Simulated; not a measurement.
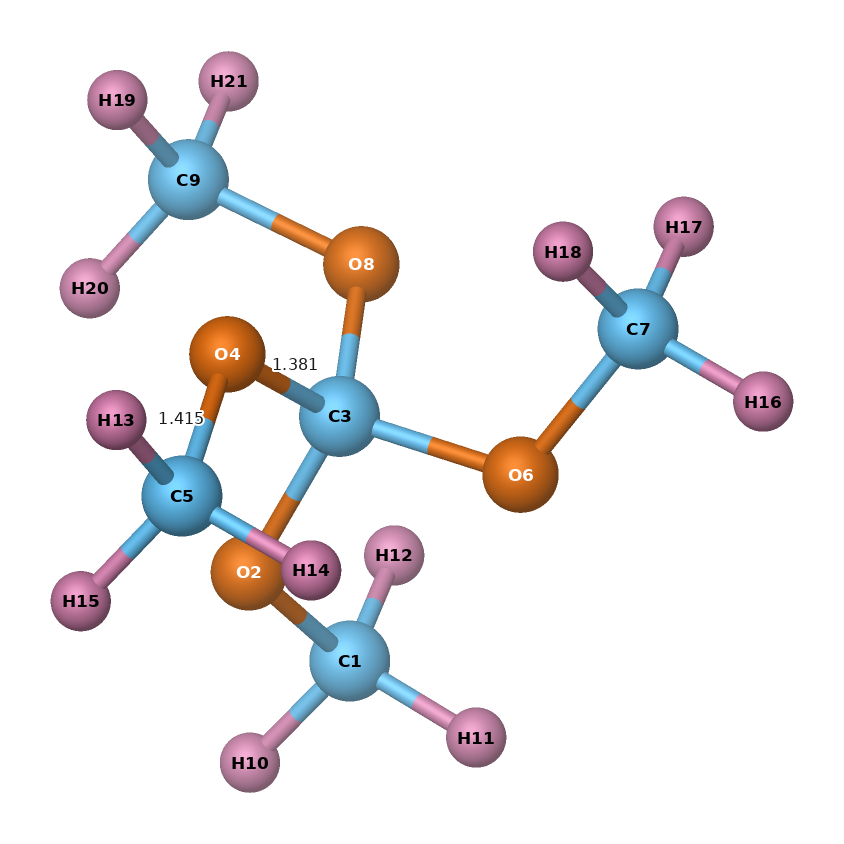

Bond lengths are marked in Å; every bond is drawn as one stick. The computed structure is the end point of a PBE0-D4/def2-TZVP optimisation. No frequency run is at hand to confirm it as a minimum.

Question: Assign a bond order to each marked bond.

Answer: C3–O4 single; O4–C5 single.

Question: Write the SMILES.

Answer: COC(OC)(OC)OC

The PBE0-D4/def2-TZVP relaxation behind this (21 atoms in its input) needed 21 s (wall time) on one NVIDIA H100 GPU, with 4 threads of AMD EPYC 7R13. The host and GPU were shared, and the program was a development build.
